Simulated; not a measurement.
# MgSnO3 (model cell, started as cubic perovskite with Sn in the octahedra): a soft mode frozen in, part 2 of 2

Aim: this structure of MgSnO3 (model cell, started as cubic perovskite with Sn in the octahedra) is to be tested for unstable modes, and one is followed downhill.

DFT PBEsol, scalar-relativistic, plane waves, PAW; PAW set soft_1.

So far, highest frequency on the path or at a solved wavevector (cm⁻¹): step 2 (phonons on a q mesh) 891. Also lowest frequency on the path (cm⁻¹): step 2 -325.

The structure was built from a prototype and need not be the compound's stable phase.

### 6. Relaxation from the frozen mode

Starting from the lowest point found, all atoms and the cell are let go, so that strain and other modes of the same symmetry can join in.

input.yaml reads:

```yaml
crystal:
  lattice:
    - [3.9858775945, 3.9858775945, 0.0]
    - [3.9858775945, 0.0, 3.9858775945]
    - [3.9858775945, 0.0, -3.9858775945]
  atoms:
    - { symbol: Mg, position: [0.0, 0.0, 0.0] }
    - { symbol: Mg, position: [0.0, 0.5, 0.5] }
    - { symbol: Sn, position: [0.5, 0.25, 0.75] }
    - { symbol: Sn, position: [0.5, 0.75, 0.25] }
    - { symbol: O, position: [0.3935581792, 0.1064418208, 0.1064418208] }
    - { symbol: O, position: [0.6064418208, 0.3935581792, 0.3935581792] }
    - { symbol: O, position: [0.0, 0.5532209104, -0.0532209104] }
    - { symbol: O, position: [0.0, -0.0532209104, 0.5532209104] }
    - { symbol: O, position: [0.5, -0.0532209104, 0.5532209104] }
    - { symbol: O, position: [0.5, 0.5532209104, -0.0532209104] }
kpoints:
  mp_grid: { grid: [6, 6, 6] }
hamiltonian:
  xc: pbesol
  pseudopotentials: { kind: paw, paw: { folder: soft_1 }, xc_functional: pbe }
scf:
  occupations: { method: fixed }
output:
  forces: true
  stress: true
  eigenvalues: true
relax:
  adjacent_minimum: "off"
  f_tol: 0.002
  max_steps: 120
  cell: { stress_tol: 0.03 }
```

Command:

```bash
> dft run input.yaml --threads 8 --pin off --max-ram 16384MiB --backend cpu --events-out ev --progress --plain --runs-dir out
```

Numbers of over 12 decimals in the logs are rounded to 6 here.

Log:

```text
[...]
Crystal: 10 atoms, lattice volume = 126.649 Å³
Basis set: ecut = 420 eV, 2445 PW (Γ), exchange–correlation on 80×80×80 points (8 copies of the dense FFT grid, shifted against one another)
Bands: 52, of which v1, the nominal top of the filled ones, is band 42 counted from 1 (41 counted from 0)
Symmetry: 8 space group operations
[...]
k-points: 46 of 216
[...]
SCF iter   1: F=—  HF=-19092.209572 eV  |F-HF|=—  |Δ(HF+E_count)|=         —  Δρ=6.29e-2  dr2=3.21e0  ethr=3.10e-3  ⟨swp⟩=4.0  Hψ=9029  notcnv=0  defer=344
[...]
SCF iter   9: F=-19091.774038 eV  HF=-19091.774038 eV  |F-HF|=3.27e-9  |Δ(HF+E_count)|=   1.50e-7  Δρ=4.15e-6  dr2=2.80e-8  ethr=1.19e-10  ⟨swp⟩=13.1  Hψ=13346  notcnv=0
SCF 1 converged in 9 iterations: F = -19091.774038 eV  dr2 = 2.80e-8
[...]
relax step   1: F+E_penalty+E_count = -19091.77403783 eV  Δ(F+E_penalty+E_count) = +0.000e0 eV  max|allowed force component| = 1.107e0 eV/Å  Δτ_max = 0.0000 Å  P = -9.020 GPa  Ω = 126.649 Å³  (9 SCF iters, dr2 threshold 1.00e-7 eV, accepted)
Crystal: 10 atoms, lattice volume = 116.837 Å³
Basis set: ecut = 420 eV, 2269 PW (Γ), exchange–correlation on 80×80×80 points (8 copies of the dense FFT grid, shifted against one another)
[...]
iter 1 solved again at ethr=5.32e-4 eV; its pass at ethr=3.10e-3 eV (dr2=4.47e-1 eV) is discarded
[...]
SCF iter   7: F=-19093.517384 eV  HF=-19093.517384 eV  |F-HF|=9.07e-8  |Δ(HF+E_count)|=   3.89e-6  Δρ=2.14e-5  dr2=4.92e-7  ethr=1.19e-9  ⟨swp⟩=14.3  Hψ=14499  notcnv=0
SCF 2 converged in 7 iterations: F = -19093.517384 eV  dr2 = 4.92e-7
relax step   2: F+E_penalty+E_count = -19093.51738395 eV  Δ(F+E_penalty+E_count) = -1.743e0 eV  max|allowed force component| = 7.297e-1 eV/Å  Δτ_max = 0.1949 Å  P = -1.883 GPa  Ω = 116.837 Å³  energy of the carried Pulay correction = +2.204e-2 eV  (7 SCF iters, dr2 threshold 1.00e-6 eV, accepted)
Crystal: 10 atoms, lattice volume = 110.860 Å³
Basis set: ecut = 420 eV, 2161 PW (Γ), exchange–correlation on 80×80×80 points (8 copies of the dense FFT grid, shifted against one another)
[...]
SCF iter   8: F=-19093.488239 eV  HF=-19093.488239 eV  |F-HF|=4.09e-8  |Δ(HF+E_count)|=   6.64e-7  Δρ=7.57e-6  dr2=7.92e-8  ethr=1.19e-9  ⟨swp⟩=14.0  Hψ=13218  notcnv=0
SCF 3 converged in 8 iterations: F = -19093.488239 eV  dr2 = 7.92e-8
relax step   3: F+E_penalty+E_count = -19093.48823907 eV  Δ(F+E_penalty+E_count) = +2.914e-2 eV  max|allowed force component| = 1.659e0 eV/Å  Δτ_max = 0.1934 Å  P = +5.833 GPa  Ω = 110.860 Å³  energy of the carried Pulay correction = +3.636e-2 eV  (8 SCF iters, dr2 threshold 1.00e-6 eV, rejected (line search))
[... from here on, the SCF cycles and remarks between the steps are left out ...]
relax step   4: F+E_penalty+E_count = -19093.84420596 eV  Δ(F+E_penalty+E_count) = -3.268e-1 eV  max|allowed force component| = 4.696e-1 eV/Å  Δτ_max = 0.0949 Å  P = -1.111 GPa  Ω = 115.441 Å³  energy of the carried Pulay correction = +2.532e-2 eV  (11 SCF iters, accepted)
relax step   5: F+E_penalty+E_count = -19093.89363825 eV  Δ(F+E_penalty+E_count) = -4.943e-2 eV  max|allowed force component| = 2.928e-1 eV/Å  Δτ_max = 0.0679 Å  P = +0.675 GPa  Ω = 113.827 Å³  energy of the carried Pulay correction = +2.916e-2 eV  (6 SCF iters, dr2 threshold 1.00e-6 eV, accepted)
relax step   6: F+E_penalty+E_count = -19093.91239008 eV  Δ(F+E_penalty+E_count) = -1.875e-2 eV  max|allowed force component| = 2.696e-2 eV/Å  Δτ_max = 0.0251 Å  P = +0.033 GPa  Ω = 114.316 Å³  energy of the carried Pulay correction = +2.799e-2 eV  (6 SCF iters, dr2 threshold 1.00e-6 eV, accepted)
relax step   7: F+E_penalty+E_count = -19093.91244781 eV  Δ(F+E_penalty+E_count) = -5.773e-5 eV  max|allowed force component| = 1.087e-2 eV/Å  Δτ_max = 0.0047 Å  P = -0.009 GPa  Ω = 114.356 Å³  energy of the carried Pulay correction = +2.790e-2 eV  (6 SCF iters, dr2 threshold 4.86e-8 eV, accepted)
relax step   8: F+E_penalty+E_count = -19093.91250412 eV  Δ(F+E_penalty+E_count) = -5.631e-5 eV  max|allowed force component| = 5.339e-4 eV/Å  Δτ_max = 0.0012 Å  P = +0.000 GPa  Ω = 114.350 Å³  energy of the carried Pulay correction = +2.791e-2 eV  (4 SCF iters, dr2 threshold 2.47e-8 eV, accepted)
relax step   9: F+E_penalty+E_count = -19093.89831265 eV  Δ(F+E_penalty+E_count) = +1.419e-2 eV  max|allowed force component| = 3.353e-4 eV/Å  Δτ_max = 0.0000 Å  P = -0.263 GPa  Ω = 114.350 Å³  stress off target by 3.40e-1 GPa  SCF on the basis re-selected at this cell (its energy is not comparable with the rows above)  (7 SCF iters)
relax step  10: F+E_penalty+E_count = -19093.89892052 eV  Δ(F+E_penalty+E_count) = -6.079e-4 eV  max|allowed force component| = 2.057e-3 eV/Å  Δτ_max = 0.0003 Å  P = +0.040 GPa  Ω = 114.157 Å³  energy of the carried Pulay correction = +4.614e-4 eV  (5 SCF iters, dr2 threshold 2.90e-7 eV, accepted)
relax step  11: F+E_penalty+E_count = -19093.89886311 eV  Δ(F+E_penalty+E_count) = +5.741e-5 eV  max|allowed force component| = 1.482e-4 eV/Å  Δτ_max = 0.0002 Å  P = -0.000 GPa  Ω = 114.183 Å³  energy of the carried Pulay correction = +3.988e-4 eV  (5 SCF iters, dr2 threshold 6.53e-9 eV, accepted)
[...]
SCF iter   5: F=-19093.898523 eV  HF=-19093.898523 eV  |F-HF|=3.64e-12  |Δ(HF+E_count)|=  1.82e-11  Δρ=8.55e-8  dr2=8.46e-12  ethr=1.00e-12  ⟨swp⟩=12.8  Hψ=12634  notcnv=0
SCF 12 converged in 5 iterations: F = -19093.898523 eV  dr2 = 8.46e-12
relax step  12: F+E_penalty+E_count = -19093.89852265 eV  Δ(F+E_penalty+E_count) = +3.405e-4 eV  max|allowed force component| = 1.593e-4 eV/Å  Δτ_max = 0.0000 Å  P = -0.005 GPa  Ω = 114.183 Å³  stress off target by 7.81e-3 GPa  SCF on the basis re-selected at this cell (its energy is not comparable with the rows above)  (5 SCF iters)
[...]
SCF converged after 5 iterations
Free energy (F): -19093.898523 eV
[...]
Internal energy: -19093.898523 eV  (E = F + TS)
E sigma→0 (E₀):  -19093.898523 eV
Fermi energy:    9.026625 eV
[...]
--- Forces (eV/Å), atoms counted from 1 ---
  atom   1  Mg    -0.00015935     0.00015935     0.00000000
  atom   2  Mg     0.00015935    -0.00015935     0.00000000
  atom   3  Sn     0.00000000     0.00000000     0.00000000
  atom   4  Sn     0.00000000     0.00000000     0.00000000
  atom   5  O      0.00001966    -0.00001966     0.00000000
  atom   6  O     -0.00001966     0.00001966     0.00000000
  atom   7  O      0.00000000    -0.00000000     0.00008930
  atom   8  O     -0.00000000     0.00000000    -0.00008930
  atom   9  O      0.00000000     0.00000000    -0.00008930
  atom  10  O     -0.00000000     0.00000000     0.00008930
  max |Σ_I F_I| component: 8.67e-19 eV/Å
--- Stress (GPa, compression-positive) ---
       -0.005267       0.002541       0.000000
        0.002541      -0.005267      -0.000000
        0.000000      -0.000000      -0.004805
  P = ⅓ Tr σ = -0.0051 GPa (-0.051 kbar)
--- Band table (eV; the first three rows and the last of 46) ---
  k-point 0: bands = [... 38 lower, 7.6534, 7.8413, 7.9592, 8.9554, 10.4040, 14.9646, 15.4650, 16.1627, ... 6 higher]
  k-point 1: bands = [... 38 lower, 7.7748, 7.8267, 7.8370, 8.9551, 11.0201, 14.4180, 15.4659, 16.3976, ... 6 higher]
  k-point 2: bands = [... 38 lower, 7.5784, 7.6165, 8.0089, 8.9069, 12.0802, 14.1377, 14.6119, 16.4695, ... 6 higher]
  k-point 45: bands = [... 38 lower, 7.7631, 7.8417, 8.1978, 8.2203, 13.6767, 14.2961, 15.6542, 15.7654, ... 6 higher]
--- Relaxed structure (10 steps of the walk, 9 accepted, 2 SCFs on fresh bases) ---
  F+E_penalty+E_count = -19093.89852265 eV   max|allowed force component| = 1.593e-4 eV/Å   (the final SCF, on the basis selected at the relaxed cell)
  cell:  # Å, volume = 114.1829 Å³
    - [3.947967, 3.947967, 0.0]
    - [3.820719, 0.127248, 3.915281]
    - [3.820719, 0.127248, -3.915281]
  atoms:
    - { symbol: Mg, position: [0.049076, -0.049076, -0.049076] }
    - { symbol: Mg, position: [-0.049076, 0.549076, 0.549076] }
    - { symbol: Sn, position: [0.5, 0.250000, 0.75] }
    - { symbol: Sn, position: [0.5, 0.75, 0.250000] }
    - { symbol: O, position: [0.335119, 0.164881, 0.164881] }
    - { symbol: O, position: [0.664881, 0.335119, 0.335119] }
    - { symbol: O, position: [0.0, 0.587855, -0.087855] }
    - { symbol: O, position: [0.0, -0.087855, 0.587855] }
    - { symbol: O, position: [0.500000, -0.087855, 0.587855] }
    - { symbol: O, position: [0.500000, 0.587855, -0.087855] }
```

The job ended after 37 s (8 threads of Arm Neoverse V2, shared host; peak memory 0.73 GiB).

Relaxation path:

```csv
step,energy less that of the first step (eV),largest force component (eV/Å),pressure (GPa),volume (Å³)
1,0.0000,1.1067,-9.02,126.65
2,-1.7433,0.7297,-1.88,116.84
3,-1.7142,1.6594,5.83,110.86
4,-2.0702,0.4696,-1.11,115.44
5,-2.1196,0.2928,0.68,113.83
6,-2.1384,0.0270,0.03,114.32
7,-2.1384,0.0109,-0.01,114.36
8,-2.1385,0.0005,0.00,114.35
9*,-2.1243,0.0003,-0.26,114.35
10,-2.1249,0.0021,0.04,114.16
11,-2.1248,0.0001,0.00,114.18
12*,-2.1245,0.0002,-0.01,114.18
```

Relaxation steps marked * repeat the geometry before them on a plane-wave basis chosen anew for their cell, so energy and pressure can jump there. Relaxation step 3 was tried and not accepted.

The run keeps the 8 symmetry operations that it works with, so distortions that break them were not tested.

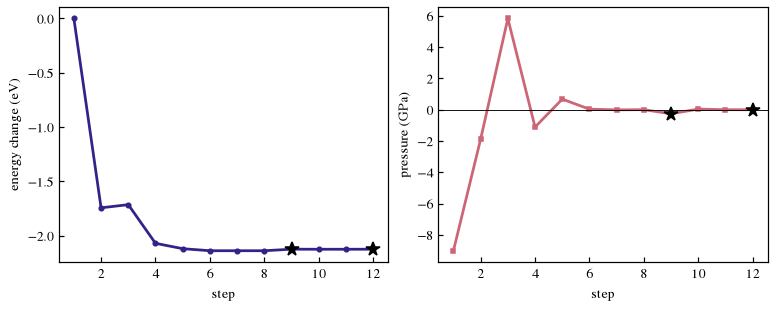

Energy and pressure along the relaxation. Stars mark steps on a basis chosen anew.

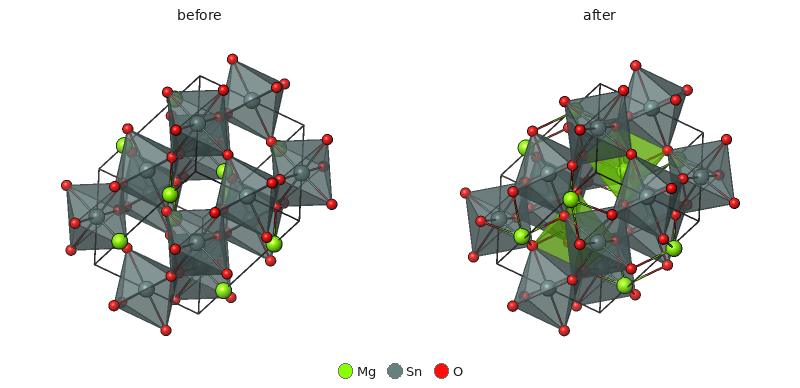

Before and after, at one scale. Bonds to atoms that aren't drawn are left out.

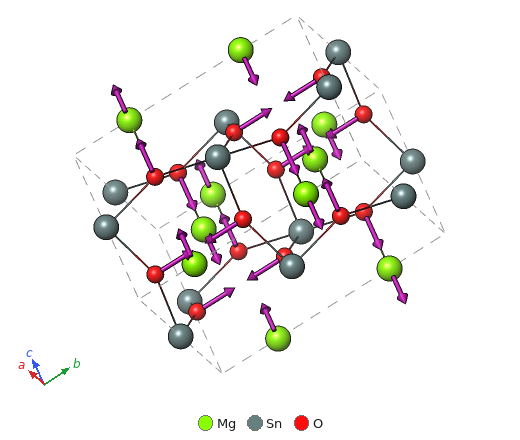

Displacements in the relaxation, exaggerated, measured against the changing cell; the longest in the cell stands for 0.31 Å. Bonds to atoms that aren't drawn are left out. Some periodic images of atoms are drawn too.

```csv
"conventional cell, symmetrised",before,after,change
a (Å),5.637,5.583,-1.0 %
b (Å),7.972,7.831,-1.8 %
c (Å),5.637,5.223,-7.3 %
volume (Å³/atom),12.66,11.42,-9.8 %
```

The atoms that moved most (Å, as changes of fractional coordinates times the final cell):

```csv
atom,dx,dy,dz,length
O5,0.216,-0.216,0.000,0.305
O6,-0.216,0.216,0.000,0.305
O8,0.000,0.000,-0.271,0.271
O9,0.000,0.000,-0.271,0.271
O10,0.000,0.000,0.271,0.271
O7,0.000,0.000,0.271,0.271
Mg2,0.181,-0.181,0.000,0.256
Mg1,-0.181,0.181,0.000,0.256
```

Final coordinates:

```cif
data_structure
_symmetry_space_group_name_H-M 'P 1'
_symmetry_Int_Tables_number 1
_cell_length_a 5.5833
_cell_length_b 5.4721
_cell_length_c 5.4721
_cell_angle_alpha 91.369
_cell_angle_beta 59.325
_cell_angle_gamma 59.325
_cell_volume 114.18
loop_
_atom_site_label
_atom_site_type_symbol
_atom_site_fract_x
_atom_site_fract_y
_atom_site_fract_z
_atom_site_occupancy
Mg1 Mg 0.04908 0.95092 0.95092 1
Mg2 Mg 0.95092 0.54908 0.54908 1
Sn3 Sn 0.50000 0.25000 0.75000 1
Sn4 Sn 0.50000 0.75000 0.25000 1
O5 O 0.33512 0.16488 0.16488 1
O6 O 0.66488 0.33512 0.33512 1
O7 O 0.00000 0.58786 0.91214 1
O8 O 0.00000 0.91214 0.58786 1
O9 O 0.50000 0.91214 0.58786 1
O10 O 0.50000 0.58786 0.91214 1
```

Numbers from this step:

```
pressure          : -0.005113 GPa
gap on the k-mesh : 1.377 eV
volume per atom   : 11.42 Å³
```

The distorted start has space group Imma; the relaxation ends in Imma.

### 7. The new phase in its own primitive cell

The relaxed structure is symmetrised, reduced to its primitive cell and relaxed tightly, as its phonons need.

input.yaml, the sections that differ from step 6:

```yaml
crystal:
  lattice:
    - [-2.7916341516, 3.9152814766, 2.6116785169]
    - [2.7916341516, -3.9152814766, 2.6116785169]
    - [2.7916341516, 3.9152814766, -2.6116785169]
  atoms:
    - { symbol: Mg, position: [0.7009239618, 0.9509239618, 0.75] }
    - { symbol: Mg, position: [0.2990760382, 0.0490760382, 0.25] }
    - { symbol: Sn, position: [0.5, 0.5, 0.0] }
    - { symbol: Sn, position: [0.0, 0.5, 0.5] }
    - { symbol: O, position: [0.9148807577, 0.6648807577, 0.25] }
    - { symbol: O, position: [0.0851192423, 0.3351192423, 0.75] }
    - { symbol: O, position: [0.6621446365, 0.0, 0.1621446365] }
    - { symbol: O, position: [0.3378553635, 0.0, 0.8378553635] }
    - { symbol: O, position: [0.3378553635, 0.5, 0.3378553635] }
    - { symbol: O, position: [0.6621446365, 0.5, 0.6621446365] }
relax:
  adjacent_minimum: "off"
  f_tol: 0.001
  max_steps: 60
  cell: { stress_tol: 0.01 }
# kpoints, hamiltonian, scf, output: as in step 6
```

Log:

```text
[...]
Crystal: 10 atoms, lattice volume = 114.183 Å³
Basis set: ecut = 420 eV, 2253 PW (Γ), exchange–correlation on 80×80×80 points (8 copies of the dense FFT grid, shifted against one another)
Bands: 52, of which v1, the nominal top of the filled ones, is band 42 counted from 1 (41 counted from 0)
Symmetry: 8 space group operations
[...]
k-points: 46 of 216
[...]
- { symbol: Sn, position: [0.5, 0.5, 0.0] }
    - { symbol: Sn, position: [0.0, 0.500000, 0.500000] }
    - { symbol: O, position: [0.914881, 0.664881, 0.250000] }
    - { symbol: O, position: [0.085119, 0.335119, 0.750000] }
    - { symbol: O, position: [0.662145, 2.7755575615628914e-17, 0.162145] }
    - { symbol: O, position: [0.337855, -5.551115123125783e-17, 0.837855] }
    - { symbol: O, position: [0.3378553635, 0.5, 0.3378553635] }
    - { symbol: O, position: [0.662145, 0.5, 0.662145] }
[key lines of the parts left out:]
SCF converged after 7 iterations
Free energy (F): -19093.898523 eV
Fermi energy:    9.026623 eV
P = ⅓ Tr σ = -0.0051 GPa (-0.051 kbar)
```

Elapsed: 6.5 s, on 8 threads; peak memory 0.68 GiB.

Little changed from the start: no atom moved by 0.005 Å and no cell edge by 0.1 %.

Numbers from this step:

| Quantity | Value |
| --- | --- |
| pressure | -0.005120 GPa |
| direct gap on mesh | 1.449 eV |

The largest force component left is 0.21 meV/Å and the pressure is -0.005 GPa, within the tolerances set. The cell now holds 11.42 Å³/atom.

### 8. Summary of results

| Property | Result |
| --- | --- |
| unstable mode of the parent | q = (-0.5, -0.5, -0.5), 326i cm⁻¹ |
| depth at the lowest point sampled | 288 meV/atom |
| largest atomic shift at that point | 0.6 Å |
| space group reached (within 0.01 Å) | Imma |
| energy gained over the parent (first relaxation, on the mesh of the frozen mode) | 501 meV/atom |
| volume per atom, phase reached | 11.4 Å³ |
| gap on the k-mesh, phase reached | 1.38 eV |

In words: Along this mode the structure falls into Imma, 501 meV/atom below the parent. At the parent's cell the well is 288.4 meV/atom deep on the steps tried, with its lowest point at a shift of 0.6 Å. That is the last step tried, so the steps alone don't bracket the bottom of the well. Relaxing atoms and cell changes the gain by +212.45 meV/atom against the lowest step (energies at zero smearing). The modes of the phase reached were not computed on this path. Of the 4 patterns followed to their end from this parent, this one ends 15.6 meV/atom above the lowest, R-3c. Each path keeps the symmetry of its pattern, so a lower phase may lie along a pattern not tried. The q mesh stands for a supercell only 8.0 Å across, so branches between the solved wavevectors are rough. Spin-orbit coupling is left out, which can matter for the heavy elements here. The PAW files were made for PBE and serve the other functionals too. The starting cell was built on a prototype and not taken from a measurement, so the phase need not exist.

[Logs are printed without paths, hosts, clocks, repeated set-up lines and the standing remarks that a program may print on its own settings, such as how far it seeks lower states.]

[Hosts, paths, dates, database ids (printed as entryN), source tags and the programs' standing remarks are cut or masked in the printed files.]
